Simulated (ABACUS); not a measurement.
**Geometry relaxation, with input and output: NiMoIrPdW (part 1 of 4)**

System: NiMoIrPdW (5 atoms in the cell).
Method: Kohn-Sham DFT of a periodic cell, HCTH407, GBRV ultrasoft 1.5 PBE (ABACUS 3.10.1).

The structure was built on a prototype by a generator; it need not be a known phase. The run did not end well.

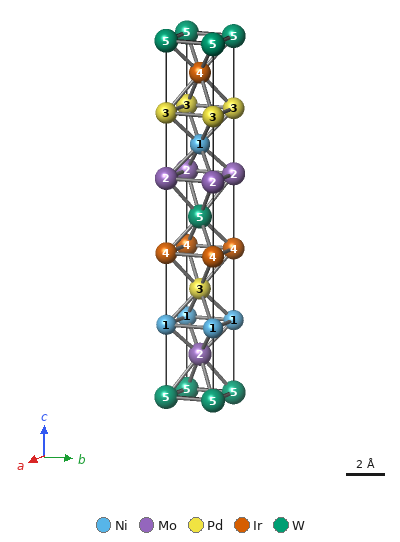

Figure 1. The input geometry (ball-and-stick view of the cell 2 times as large as that of the calculation, set on its symmetry axes, seen slightly off an axis; atoms are numbered from 1 in the order of the input). An atom can appear more than once, as a periodic image.

## The input
```
INPUT_PARAMETERS
suffix              NiMoIrPdW
calculation         cell-relax
basis_type          pw
pseudo_dir          ./
symmetry            1
dft_functional      GGA_XC_HCTH_407
ecutwfc             40
pseudo_rcut         10
nspin               2
nbands              49
ks_solver           dav
smearing_method     fd
smearing_sigma      0.00367493
scf_thr             1e-08
scf_nmax            100
mixing_type         broyden
mixing_beta         0.4
cal_force           1
cal_stress          1
ecutrho             320
relax_nmax          60
force_thr_ev        0.005
relax_method        cg
out_stru            1
stress_thr          1
press1              10
press2              10
press3              10
kpar                4
```

## File STRU
```
ATOMIC_SPECIES
Ni 58.6934 ni_pbe_v1.4.uspp.F.UPF
Mo 95.9500 mo_pbe_v1.uspp.F.UPF
Pd 106.4200 pd_pbe_v1.4.uspp.F.UPF
Ir 192.2170 ir_pbe_v1.2.uspp.F.UPF
W 183.8400 w_pbe_v1.2.uspp.F.UPF

LATTICE_CONSTANT
1.8897261246

LATTICE_VECTORS
-1.3700400000 1.3700400000 9.7164700000
1.3700400000 -1.3700400000 9.7164700000
1.3700400000 1.3700400000 -9.7164700000

ATOMIC_POSITIONS
Cartesian

Ni
0.0
1
0.0000000000 0.0000000000 3.8597705428 1 1 1 mag 1

Mo
0.0
1
0.0000000000 0.0000000000 11.8389357068 1 1 1 mag 1

Pd
0.0
1
0.0000000000 0.0000000000 15.4122647140 1 1 1 mag 0

Ir
0.0
1
0.0000000000 0.0000000000 7.7622935536 1 1 1 mag 0.6

W
0.0
1
0.0000000000 0.0000000000 19.3484067110 1 1 1 mag 0
```

## File KPT
```
K_POINTS
0
Gamma
8 8 8 0 0 0
```

Command:
```bash
OMP_NUM_THREADS=1 mpirun -np 4 abacus > log
```

## Output
```
ABACUS v3.10.1

               Atomic-orbital Based Ab-initio Computation at UStc

 ------------------------------------------------------------------------------------

 READING GENERAL INFORMATION
                           global_out_dir = OUT.NiMoIrPdW/
                           global_in_card = INPUT
                               pseudo_dir = ./
                              orbital_dir =
                                    DSIZE = 4
                                    GSIZE = 1

 READING UNITCELL INFORMATION
                                    ntype = 5
                  lattice constant (Bohr) = 1.88973
              lattice constant (Angstrom) = 1

 READING ATOM TYPE 1
                               atom label = Ni
                      L=0, number of zeta = 1
                      L=1, number of zeta = 1
                      L=2, number of zeta = 1
             number of atom for this type = 1
               magnetization of element 1 = 1

 READING ATOM TYPE 2
                               atom label = Mo
                      L=0, number of zeta = 1
                      L=1, number of zeta = 1
                      L=2, number of zeta = 1
             number of atom for this type = 1
               magnetization of element 2 = 1

 READING ATOM TYPE 3
                               atom label = Pd
                      L=0, number of zeta = 1
                      L=1, number of zeta = 1
                      L=2, number of zeta = 1
             number of atom for this type = 1
               magnetization of element 3 = 0

 READING ATOM TYPE 4
                               atom label = Ir
                      L=0, number of zeta = 1
                      L=1, number of zeta = 1
                      L=2, number of zeta = 1
             number of atom for this type = 1
               magnetization of element 4 = 0.6

 READING ATOM TYPE 5
                               atom label = W
                      L=0, number of zeta = 1
                      L=1, number of zeta = 1
                      L=2, number of zeta = 1
             number of atom for this type = 1
               magnetization of element 5 = 0

                        TOTAL ATOM NUMBER = 5
CARTESIAN COORDINATES ( UNIT =       1.889726124600 Bohr ).
    atom                   x                   y                   z     mag                  vx                  vy                  vz
tauc_Ni1            0.0000000000        0.0000000000        3.8597705428  1.0000        0.0000000000        0.0000000000        0.0000000000
tauc_Mo1            0.0000000000        0.0000000000       11.8389357068  1.0000        0.0000000000        0.0000000000        0.0000000000
tauc_Pd1            0.0000000000        0.0000000000       15.4122647140  0.0000        0.0000000000        0.0000000000        0.0000000000
tauc_Ir1            0.0000000000        0.0000000000        7.7622935536  0.6000        0.0000000000        0.0000000000        0.0000000000
tauc_W1            0.0000000000        0.0000000000       19.3484067110  0.0000        0.0000000000        0.0000000000        0.0000000000

                          Volume (Bohr^3) = 492.302
                             Volume (A^3) = 72.9515

 Lattice vectors: (Cartesian coordinate: in unit of a_0)
             -1.37004            +1.37004            +9.71647
             +1.37004            -1.37004            +9.71647
             +1.37004            +1.37004            -9.71647
 Reciprocal vectors: (Cartesian coordinate: in unit of 2 pi/a_0)
                   +0           +0.364953           +0.051459
            +0.364953                  +0           +0.051459
            +0.364953           +0.364953                  +0
 The esolver type has been set to : ksdft_pw

                PAO radial cut off (Bohr) = 10

 Read in pseudopotential file is ni_pbe_v1.4.uspp.F.UPF
                     pseudopotential type = US
          exchange-correlation functional = PBE
                 nonlocal core correction = 1
                        valence electrons = 18
                                     lmax = 2
                           number of zeta = 5
                     number of projectors = 6
                           L of projector = 0
                           L of projector = 0
                           L of projector = 1
                           L of projector = 1
                           L of projector = 2
                           L of projector = 2
 XC functional updated to : GGA_XC_HCTH_407
          exchange-correlation functional = GGA_XC_HCTH_407
                PAO radial cut off (Bohr) = 10

 Read in pseudopotential file is mo_pbe_v1.uspp.F.UPF
                     pseudopotential type = US
          exchange-correlation functional = PBE
                 nonlocal core correction = 1
                        valence electrons = 14
                                     lmax = 2
                           number of zeta = 5
                     number of projectors = 6
                           L of projector = 0
                           L of projector = 0
                           L of projector = 1
                           L of projector = 1
                           L of projector = 2
                           L of projector = 2
 XC functional updated to : GGA_XC_HCTH_407
          exchange-correlation functional = GGA_XC_HCTH_407
                PAO radial cut off (Bohr) = 10

 Read in pseudopotential file is pd_pbe_v1.4.uspp.F.UPF
                     pseudopotential type = US
          exchange-correlation functional = PBE
                 nonlocal core correction = 1
                        valence electrons = 16
                                     lmax = 2
                           number of zeta = 4
                     number of projectors = 6
                           L of projector = 0
                           L of projector = 0
                           L of projector = 1
                           L of projector = 1
                           L of projector = 2
                           L of projector = 2
 XC functional updated to : GGA_XC_HCTH_407
          exchange-correlation functional = GGA_XC_HCTH_407
                PAO radial cut off (Bohr) = 10

 Read in pseudopotential file is ir_pbe_v1.2.uspp.F.UPF
                     pseudopotential type = US
          exchange-correlation functional = PBE
                 nonlocal core correction = 1
                        valence electrons = 15
                                     lmax = 2
                           number of zeta = 4
                     number of projectors = 7
                           L of projector = 0
                           L of projector = 0
                           L of projector = 1
                           L of projector = 1
                           L of projector = 1
                           L of projector = 2
                           L of projector = 2
 XC functional updated to : GGA_XC_HCTH_407
          exchange-correlation functional = GGA_XC_HCTH_407
                PAO radial cut off (Bohr) = 10

 Read in pseudopotential file is w_pbe_v1.2.uspp.F.UPF
                     pseudopotential type = US
          exchange-correlation functional = PBE
                 nonlocal core correction = 1
                        valence electrons = 14
                                     lmax = 3
                           number of zeta = 5
                     number of projectors = 8
                           L of projector = 0
                           L of projector = 0
                           L of projector = 0
                           L of projector = 1
                           L of projector = 1
                           L of projector = 2
                           L of projector = 2
                           L of projector = 3
 XC functional updated to : GGA_XC_HCTH_407
          exchange-correlation functional = GGA_XC_HCTH_407
     initial pseudo atomic orbital number = 63
 The readin total magnetization is 2.6

 SETUP THE ELECTRONS NUMBER
            electron number of element Ni = 18
      total electron number of element Ni = 18
            electron number of element Mo = 14
      total electron number of element Mo = 14
            electron number of element Pd = 16
      total electron number of element Pd = 16
            electron number of element Ir = 15
      total electron number of element Ir = 15
             electron number of element W = 14
       total electron number of element W = 14
            AUTOSET number of electrons:  = 77
                           occupied bands = 39
                                   NBANDS = 49
                                   NLOCAL = 45

%%%%%%%%%%%%%%%%%%%%%%%%%%%%%%%%%%%%%%%%%%%%%%%%%%%%%%%%%%%%%%%%%%%%%%%%%%%%%%%%%%%%%%%%%%%%%%%%%%%%%%%%%%
 Warning: the number of valence electrons in pseudopotential > 10 for Ni: [Ar] 3d8 4s2
 Warning: the number of valence electrons in pseudopotential > 6 for Mo: [Kr] 4d5 5s1
 Warning: the number of valence electrons in pseudopotential > 10 for Pd: [Kr] 4d10
 Warning: the number of valence electrons in pseudopotential > 9 for Ir: [Xe] 4f14 5d7 6s2
 Warning: the number of valence electrons in pseudopotential > 6 for W: [Xe] 4f14 5d4 6s2
 Pseudopotentials with additional electrons can yield (more) accurate outcomes, but may be less efficient.
 If you're confident that your chosen pseudopotential is appropriate, you can safely ignore this warning.
%%%%%%%%%%%%%%%%%%%%%%%%%%%%%%%%%%%%%%%%%%%%%%%%%%%%%%%%%%%%%%%%%%%%%%%%%%%%%%%%%%%%%%%%%%%%%%%%%%%%%%%%%%

 SETUP THE PLANE WAVE BASIS
 energy cutoff for charge/potential (unit:Ry) = 160
            fft grid for charge/potential = [ 75, 75, 75 ]
                        fft grid division = [ 1, 1, 1 ]
        big fft grid for charge/potential = [ 108, 108, 108 ]
                                     nbxx = 1259712
                                     nrxx = 421875

 SETUP PLANE WAVES FOR CHARGE/POTENTIAL
                    number of plane waves = 16817
                         number of sticks = 1703

 PARALLEL PW FOR CHARGE/POTENTIAL
     PROC   COLUMNS(POT)             PW
        1           1703          16817
 --------------- sum -------------------
        1           1703          16817
                            number of |g| = 1228
                                  max |g| = 14.4411
                                  min |g| = 0

 energy cutoff for dense charge/potential (unit:Ry) = 320
      fft grid for dense charge/potential = [ 108, 108, 108 ]
                                     nrxx = 1259712

 SETUP PLANE WAVES FOR dense CHARGE/POTENTIAL
                    number of plane waves = 47557
                         number of sticks = 3413

 PARALLEL PW FOR dense CHARGE/POTENTIAL
     PROC   COLUMNS(POT)             PW
        1           3413          47557
 --------------- sum -------------------
        1           3413          47557
                            number of |g| = 3121
                                  max |g| = 28.9345
                                  min |g| = 0

----------- Double Check Mixing Parameters Begin ------------
mixing_type: broyden
mixing_beta: 0.4
mixing_gg0: 1
mixing_gg0_min: 0.1
mixing_beta_mag: 1.6
mixing_gg0_mag: 0
mixing_ndim: 8
----------- Double Check Mixing Parameters End ------------

 LATTICE VECTORS: (CARTESIAN COORDINATE: IN UNIT OF A0)
             -1.37004            +1.37004            +9.71647
             +1.37004            -1.37004            +9.71647
             +1.37004            +1.37004            -9.71647
                       right hand lattice = 1
                                   NORM_A = 9.90777
                                   NORM_B = 9.90777
                                   NORM_C = 9.90777
                           ALPHA (DEGREE) = 164.103
                           BETA  (DEGREE) = 164.103
                           GAMMA (DEGREE) = 22.5545

 The lattice vectors have been changed (STRU_SIMPLE.cif)

(for optimal symmetric configuration:)
                             BRAVAIS TYPE = 6
                     BRAVAIS LATTICE NAME = 06. Tetrogonal I (body-centered)
                                    ibrav = 6
                                    IBRAV = 6
                                  BRAVAIS = BODY CENTERED TETROGONAL CELL
                       LATTICE CONSTANT A = 2.74008
                                C/A RATIO = 7.09211
Original cell was already a primitive cell.
                        ROTATION MATRICES = 16
              PURE POINT GROUP OPERATIONS = 8
                   SPACE GROUP OPERATIONS = 8
                                       C2 = 1
                                       C3 = 0
                                       C4 = 2
                                       C6 = 0
                                       S1 = 4
                                       S3 = 0
                                       S4 = 0
                                       S6 = 0
                              POINT GROUP = C_4v
                                       C2 = 1
                                       C3 = 0
                                       C4 = 2
                                       C6 = 0
                                       S1 = 4
                                       S3 = 0
                                       S4 = 0
                                       S6 = 0
               POINT GROUP IN SPACE GROUP = C_4v

 SETUP K-POINTS
                                    nspin = 2
                   Input type of k points = Monkhorst-Pack(Gamma)
                                   nkstot = 512
                       right hand lattice = 1
(for reciprocal lattice: )
                             BRAVAIS TYPE = 6
                     BRAVAIS LATTICE NAME = 06. Tetrogonal I (body-centered)
                                    ibrav = 6
                       right hand lattice = 1
(for k-lattice: )
                             BRAVAIS TYPE = 6
                     BRAVAIS LATTICE NAME = 06. Tetrogonal I (body-centered)
                                    ibrav = 6
                       right hand lattice = 1
                        ROTATION MATRICES = 16
                               nkstot_ibz = 59
K-POINTS REDUCTION ACCORDING TO SYMMETRY
     IBZ    DIRECT_X    DIRECT_Y    DIRECT_Z  WEIGHT  ibz2bz
       1  0.00000000  0.00000000  0.00000000  0.0020       0
       2 -0.12500000  0.00000000  0.12500000  0.0156       1
       3 -0.25000000  0.00000000  0.25000000  0.0156       2
       4 -0.37500000  0.00000000  0.37500000  0.0156       3
       5  0.50000000  0.00000000  0.50000000  0.0078       4
       6 -0.12500000 -0.12500000  0.25000000  0.0156       9
       7 -0.12500000 -0.25000000  0.37500000  0.0312      10
       8  0.37500000  0.12500000  0.50000000  0.0312      11
       9  0.50000000  0.12500000  0.37500000  0.0312      12
      10 -0.12500000  0.37500000 -0.25000000  0.0312      13
      11 -0.25000000  0.12500000  0.12500000  0.0312      14
      12 -0.12500000  0.12500000  0.00000000  0.0078      15
      13  0.25000000  0.25000000  0.50000000  0.0156      18
      14  0.37500000  0.25000000  0.37500000  0.0312      19
      15  0.50000000  0.25000000  0.25000000  0.0312      20
      16 -0.25000000  0.37500000 -0.12500000  0.0312      21
      17 -0.25000000  0.25000000  0.00000000  0.0078      22
      18  0.37500000  0.37500000  0.25000000  0.0156      27
      19  0.50000000  0.37500000  0.12500000  0.0312      28
      20 -0.37500000  0.37500000  0.00000000  0.0078      29
      21  0.50000000  0.50000000  0.00000000  0.0039      36
      22 -0.12500000  0.37500000 -0.12500000  0.0156      73
      23  0.50000000  0.12500000  0.25000000  0.0312      74
      24  0.37500000  0.12500000  0.37500000  0.0156      75
      25 -0.12500000  0.12500000  0.12500000  0.0078      79
      26  0.25000000  0.25000000  0.37500000  0.0156      82
      27  0.37500000  0.25000000  0.25000000  0.0312      83
      28  0.50000000  0.25000000  0.12500000  0.0156      84
      29 -0.25000000  0.25000000  0.12500000  0.0156      86
      30 -0.25000000  0.12500000  0.25000000  0.0156      87
[... 29 further k points ...]

                               nkstot now = 59
[... K-POINTS DIRECT COORDINATES: 59 rows ...]

           k-point number in this process = 15
       minimum distributed K point number = 14
[... stars of the k points ...]
                             nks(nspin=2) = 30
                          nkstot(nspin=2) = 118

[... K-POINTS CARTESIAN COORDINATES: 30 rows ...]

[... K-POINTS DIRECT COORDINATES: 30 rows ...]

 SETUP PLANE WAVES FOR WAVE FUNCTIONS
     energy cutoff for wavefunc (unit:Ry) = 40
              fft grid for wave functions = [ 75, 75, 75 ]
                    number of plane waves = 3761
                         number of sticks = 621

 PARALLEL PW FOR WAVE FUNCTIONS
     PROC   COLUMNS(POT)             PW
        1            621           3761
 --------------- sum -------------------
        1            621           3761

 SETUP NONLOCAL PSEUDOPOTENTIALS IN PLANE WAVE BASIS
 Ni non-local projectors:
 projector 1 L=0
 projector 2 L=0
 projector 3 L=1
 projector 4 L=1
 projector 5 L=2
 projector 6 L=2
 Mo non-local projectors:
 projector 1 L=0
 projector 2 L=0
 projector 3 L=1
 projector 4 L=1
 projector 5 L=2
 projector 6 L=2
 Pd non-local projectors:
 projector 1 L=0
 projector 2 L=0
 projector 3 L=1
 projector 4 L=1
 projector 5 L=2
 projector 6 L=2
 Ir non-local projectors:
 projector 1 L=0
 projector 2 L=0
 projector 3 L=1
 projector 4 L=1
 projector 5 L=1
 projector 6 L=2
 projector 7 L=2
 W non-local projectors:
 projector 1 L=0
 projector 2 L=0
 projector 3 L=0
 projector 4 L=1
 projector 5 L=1
 projector 6 L=2
 projector 7 L=2
 projector 8 L=3
      TOTAL NUMBER OF NONLOCAL PROJECTORS = 101

 Init Non-Local PseudoPotential table :
 Init Non-Local-Pseudopotential done.

                                     npwx = 2108

 Make real space PAO into reciprocal space.
       max mesh points in Pseudopotential = 819
     dq(describe PAO in reciprocal space) = 0.01
                                    max q = 1272

 number of pseudo atomic orbitals for Ni is 5
WARNING: norm of atomic wavefunction # 5 of atomic type Ni is 0.999994, renormalized
```

Hardware: the HCTH407 cell relaxation behind this (5 atoms in its input) was stopped at its time limit on 4 MPI ranks of Intel Xeon 6975P-C (Granite Rapids).
